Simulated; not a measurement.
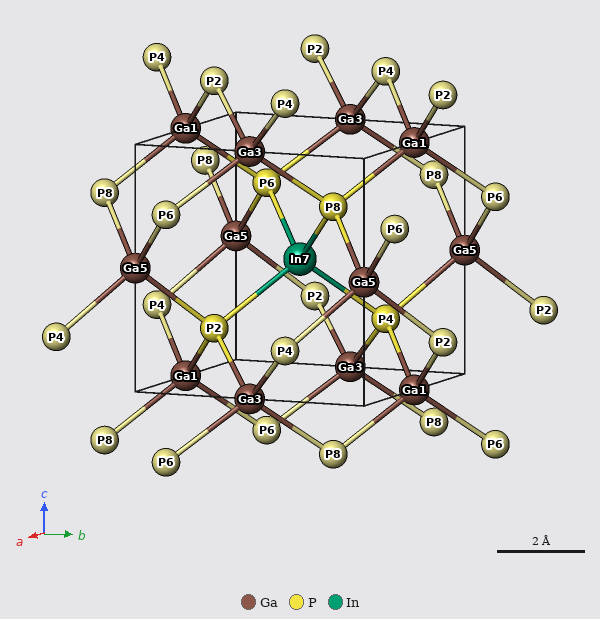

Fig. 1: The structure as given in the input (ball-and-stick view of the cell of the calculation, seen slightly off an axis; neighbours outside the cell are drawn fainter; atoms are numbered from 1 in the order of the input). An atom can appear more than once, as a periodic image. Near neighbours in the periodic cell (some may lie outside the picture): Ga has 4 P at 2.47 Å; P has 3 Ga at 2.47 Å and 1 In at 2.61 Å; In has 4 P at 2.61 Å.

Single-point calculation of InGa3P4

InGa3P4 (P-43m, 8 atoms in the cell), computed with DFT, PBE, plane waves, PAW, no spin polarisation.

The structure was built on a prototype by a generator; it need not be a known phase. The geometry comes from this level: r2SCAN (a point of a series of volumes). It belongs to a series of runs on one base structure; here: volume +12%. Figures and captions count atoms from 1; the log counts them from 0 in places.

### Input
```yaml
crystal:
  lattice:
    - [5.7807685311, 0.0, 0.0]
    - [0.0, 5.7807685311, 0.0]
    - [0.0, 0.0, 5.7807685311]
  atoms:
    - { symbol: Ga, position: [0.5, 0.0, 0.0] }
    - { symbol: P, position: [0.7602244756, 0.2397755244, 0.2397755244] }
    - { symbol: Ga, position: [0.0, 0.5, 0.0] }
    - { symbol: P, position: [0.2397755244, 0.7602244756, 0.2397755244] }
    - { symbol: Ga, position: [0.0, 0.0, 0.5] }
    - { symbol: P, position: [0.2397755244, 0.2397755244, 0.7602244756] }
    - { symbol: In, position: [0.5, 0.5, 0.5] }
    - { symbol: P, position: [0.7602244756, 0.7602244756, 0.7602244756] }
kpoints:
  mp_grid: { grid: [2, 2, 2] }
hamiltonian:
  xc: pbe
scf:
  occupations: { method: fermi_dirac, width: 0.02 }
  n_extra_bands: 6
output:
  forces: true
  stress: true
  eigenvalues: true
basis:
  ecutwfc: 260
```

Machine: 2 threads of Arm Neoverse V2, 24 GiB of memory available, shared host.

Command:
```bash
dft run input.yaml --threads 2 --pin off --max-ram 3686MiB --backend cpu --events-out ev --progress --plain --runs-dir out
```

### The program's output
```
Warning: basis.ecutwfc = 260 eV is below the records' recommended 420 eV, and the density's cutoff is lower with it unless basis.ecutrho_ratio is high enough to keep the records' density cutoff: compare with a run at a higher cutoff
scf.n_extra_bands = 6 over 36 filled bands (N_el = 72.0): the run solves 42 bands
Engine: dft, aarch64-unknown-linux-gnu
Pseudopotentials: kind: paw
Pseudopotential: Ga, paw, valence charge 13, recommended cutoff 420 eV (normal), Ga.paw
Pseudopotential: P, paw, valence charge 5, recommended cutoff 420 eV (normal), P.paw
Pseudopotential: In, paw, valence charge 13, recommended cutoff 420 eV (normal), In.paw
Functional definition: PBE
  parameter kappa = 0.804
  parameter beta = 0.06672455060314922
  exchange = pbe_x(kappa = kappa, mu = beta*pi^2/3)
  correlation = pbe_c(beta = beta)
Crystal: 8 atoms, lattice volume = 193.178 Å³
Basis set: ecut = 260 eV, 1839 PW (Γ), exchange–correlation on 64×64×64 points (8 copies of the dense FFT grid, shifted against one another)
Bands: 42, of which v1, the nominal top of the filled ones, is band 36 counted from 1 (35 counted from 0)
Symmetry: 24 space group operations
Space group: P-43m (ITA 215), of the structure as read, at distance tolerance 5.8e-5 Å
k-points: 4 of 8
Non-local potential: Ga, projectors of the file, l = 0: 2, l = 1: 2, l = 2: 3, l = 3: 1
Non-local potential: P, projectors of the file, l = 0: 2, l = 1: 2, l = 2: 2
Non-local potential: In, projectors of the file, l = 0: 2, l = 1: 2, l = 2: 2, l = 3: 2
PAW form: soft (Blöchl's): semilocal exchange-correlation on the pseudo side does not see the compensation charge
PAW one-centre angular grid: Ga, 590 points (default); XC on 64 Gauss nodes
PAW one-centre angular grid: P, 110 points (default); XC on 64 Gauss nodes
PAW one-centre angular grid: In, 590 points (default); XC on 64 Gauss nodes
Initial density: superposition of atomic densities (neutral atoms: chi_scale 0, normalization atom), corrected by the library's trained network
Initial wavefunctions: pseudopotential atomic-orbital guess
Functional: x = pbe(κ = 0.804, μ = 0.2195149727645171), c = pbe(β = 0.06672455060314922)
SCF iter   1: F=—  HF=-19968.540958 eV  |F-HF|=—  |Δ(HF+E_count)|=         —  Δρ=6.46e-3  dr2=3.40e-2  ethr=1.77e-3  ⟨swp⟩=7.8  Hψ=670  notcnv=0
preconditioner: auto → Resta (q_TF=auto, 2.314 Å⁻¹)  ε∞=4.0  [insulator: Δε(μ)=0.535 eV  Ē_g=13.011 eV  σ=0.020 eV  W_gap=1.00  n_scr=32 (ndim 8)  ℏωp=22.7 eV  f_vac=0.038  D(μ)=0.00/eV (n_scr^D=0)  ε∞_Penn≈4.0]
SCF iter   2: F=—  HF=-19968.288749 eV  |F-HF|=—  |Δ(HF+E_count)|=   2.52e-1  Δρ=7.84e-3  dr2=6.26e-2  ethr=4.72e-5  ⟨swp⟩=3.8  Hψ=453  notcnv=0  defer=6
SCF iter   3: F=—  HF=-19968.286441 eV  |F-HF|=—  |Δ(HF+E_count)|=   2.31e-3  Δρ=3.53e-3  dr2=1.20e-2  ethr=4.72e-5  ⟨swp⟩=3.0  Hψ=317  notcnv=0  defer=6
SCF iter   4: F=—  HF=-19968.282337 eV  |F-HF|=—  |Δ(HF+E_count)|=   4.10e-3  Δρ=2.62e-4  dr2=1.05e-4  ethr=1.66e-5  ⟨swp⟩=2.0  Hψ=228  notcnv=0  defer=6
SCF iter   5: F=—  HF=-19968.282402 eV  |F-HF|=—  |Δ(HF+E_count)|=   6.51e-5  Δρ=9.88e-5  dr2=1.23e-5  ethr=1.47e-7  ⟨swp⟩=2.0  Hψ=306  notcnv=0  defer=6
SCF iter   6: F=—  HF=-19968.282163 eV  |F-HF|=—  |Δ(HF+E_count)|=   2.39e-4  Δρ=2.13e-5  dr2=1.45e-6  ethr=1.71e-8  ⟨swp⟩=2.0  Hψ=306  notcnv=0  defer=6
SCF iter   7: F=—  HF=-19968.282164 eV  |F-HF|=—  |Δ(HF+E_count)|=   5.51e-7  Δρ=6.88e-6  dr2=1.88e-7  ethr=2.01e-9  ⟨swp⟩=2.0  Hψ=246  notcnv=0  defer=6
SCF iter   8: F=-19968.282164 eV  HF=-19968.282164 eV  |F-HF|=1.79e-8  |Δ(HF+E_count)|=   2.47e-7  Δρ=1.81e-6  dr2=1.06e-8  ethr=1.39e-10  ⟨swp⟩=11.2  Hψ=654  notcnv=0
SCF 1 converged in 8 iterations: F = -19968.282164 eV  dr2 = 1.06e-8
  greatest PAW one-centre occupation: 0.996 electrons in one spin orbital (limit 2), on the In atom at site 6 (counted from 0), in its partial waves of l = 2
```

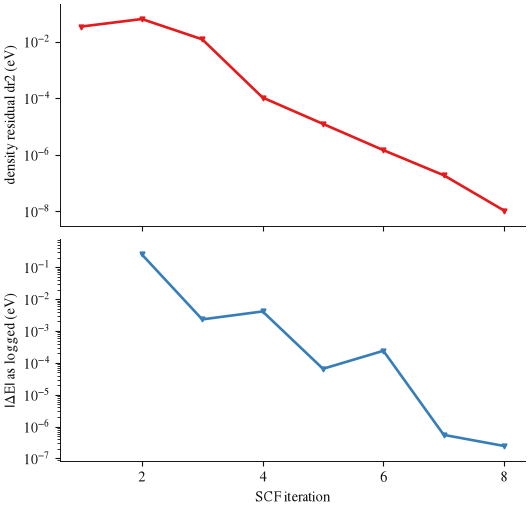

Fig. 2: Convergence of the self-consistent field: density residual dr2 and size of the energy change against the SCF iteration. The residual falls almost steadily, with no more than small rises.

```
SCF converged after 8 iterations
Free energy (F): -19968.282164 eV
Harris-Foulkes:  -19968.282164 eV  (|F-HF|=1.79e-8)
Internal energy: -19968.282164 eV  (E = F + TS)
E sigma→0 (E₀):  -19968.282164 eV
Entropy (-TS):   -0.000000 eV (-0.000 meV/atom)
Fermi energy:    5.988157 eV
--- Per-component energies (eV) ---
  E_band       = -332.278927
  E_kinetic    = 865.661316
  E_local      = -8345.038115  (includes V_loc(G=0)·N_el)
  E_nonlocal   = 1810.704841
  E_hartree    = 3747.730273
  E_xc         = -662.060732
  E_vxc        = -507.641093  (∫ρ·V_xc dr)
  E_paw        = -12437.449380  (= ΣΔE_a)
  E_vpaw       = -1651.369855  (= ΣTr[D̂ρ^β])
  E_aug_tail   = -0.057033  (compensation charges beyond the density's cutoff)
  E_ewald      = -4947.773333
  E_smearing   = -0.000000  (= −TS)
  E_closure    = -0.000000  (closes the sum)
  Σ components = -19968.282164   (vs F -19968.282164, Δ=0.00e0)
--- Forces (eV/Å), atoms counted from 1 ---
  atom   1  Ga     0.00000000     0.00000000     0.00000000
  atom   2  P     -0.03447242     0.03447242     0.03447242
  atom   3  Ga    -0.00000000    -0.00000000    -0.00000000
  atom   4  P      0.03447242    -0.03447242     0.03447242
  atom   5  Ga    -0.00000000    -0.00000000    -0.00000000
  atom   6  P      0.03447242     0.03447242    -0.03447242
  atom   7  In    -0.00000000     0.00000000    -0.00000000
  atom   8  P     -0.03447242    -0.03447242    -0.03447242
  max |Σ_I F_I| component: 1.39e-17 eV/Å
--- Stress (GPa, compression-positive) ---
       -5.132329      -0.000000       0.000000
       -0.000000      -5.132329      -0.000000
        0.000000       0.000000      -5.132329
  P = ⅓ Tr σ = -5.1323 GPa (-51.323 kbar)
--- Band table (eV) ---
  k-point 0: bands = ["-9.5226", "-9.5226", "-9.5226", "-9.4750", "-9.4750", "-9.4750", "-9.4543", "-9.4543", "-9.4517", "-9.4457", "-9.4457", "-9.4457", "-9.4213", "-9.3993", "-9.3993", "-8.4593", "-8.4593", "-8.4593", "-8.3585", "-8.3585", "-5.7017", "-3.3799", "-3.3799", "-3.3799", "-0.5552", "-0.5552", "0.1644", "3.4234", "3.4234", "3.4234", "3.5468", "3.5468", "3.5468", "5.7127", "5.7127", "5.7127", "6.2417", "7.5308", "7.6012", "7.6012", "7.6012", "7.7612"]
  k-point 1: bands = ["-9.5171", "-9.5171", "-9.5026", "-9.4848", "-9.4710", "-9.4710", "-9.4647", "-9.4647", "-9.4511", "-9.4493", "-9.4405", "-9.4365", "-9.4146", "-9.4113", "-9.4056", "-8.4649", "-8.4649", "-8.4589", "-8.3649", "-8.3480", "-4.9361", "-4.7608", "-3.3309", "-3.3309", "-0.4410", "0.0777", "2.0682", "2.2265", "2.8255", "2.8386", "2.9047", "2.9047", "4.1886", "4.1886", "4.5450", "4.5450", "7.9015", "8.0228", "8.8943", "9.0264", "9.8726", "9.8728"]
  k-point 2: bands = ["-9.5125", "-9.5061", "-9.4980", "-9.4980", "-9.4799", "-9.4706", "-9.4706", "-9.4694", "-9.4678", "-9.4403", "-9.4403", "-9.4349", "-9.4293", "-9.4132", "-9.4132", "-8.4673", "-8.4673", "-8.4651", "-8.3661", "-8.3498", "-4.3066", "-4.2188", "-4.2188", "-4.0284", "0.6318", "0.6318", "0.6593", "1.0870", "2.8892", "2.9135", "2.9947", "2.9947", "4.4213", "4.7170", "4.8902", "4.8902", "8.2511", "8.2511", "8.7661", "8.7769", "10.5671", "10.9536"]
  k-point 3: bands = ["-9.5376", "-9.5155", "-9.5155", "-9.5155", "-9.4904", "-9.4904", "-9.4904", "-9.4828", "-9.4828", "-9.4130", "-9.4130", "-9.4130", "-9.4071", "-9.4071", "-9.4071", "-8.4761", "-8.4761", "-8.4761", "-8.3481", "-8.3481", "-4.1016", "-4.1016", "-4.1016", "-4.0298", "-0.1819", "-0.1819", "-0.1819", "0.1611", "4.5281", "4.5281", "4.6974", "4.6974", "4.6974", "5.0360", "5.0360", "5.0360", "6.8300", "6.8300", "6.8300", "7.3273", "10.1917", "10.1917"]
```

### Results in brief

```tsv
quantity	value
outcome	converged
space group (tolerance 0.01 Å)	P-43m (215)
electrons treated	72
free energy	−19968.2822 eV
Fermi energy	5.988 eV
band gap	0.53 eV
pressure	−5.13 GPa
largest force (length of the vector)	0.060 eV/Å
wall time	0.8 s (CPU time 1.4 s)
peak memory	0.29 GiB
```

Warnings of the run: the cutoff is below the recommended one. The k-point mesh is coarse for a cell of this size, so the results may not be converged.
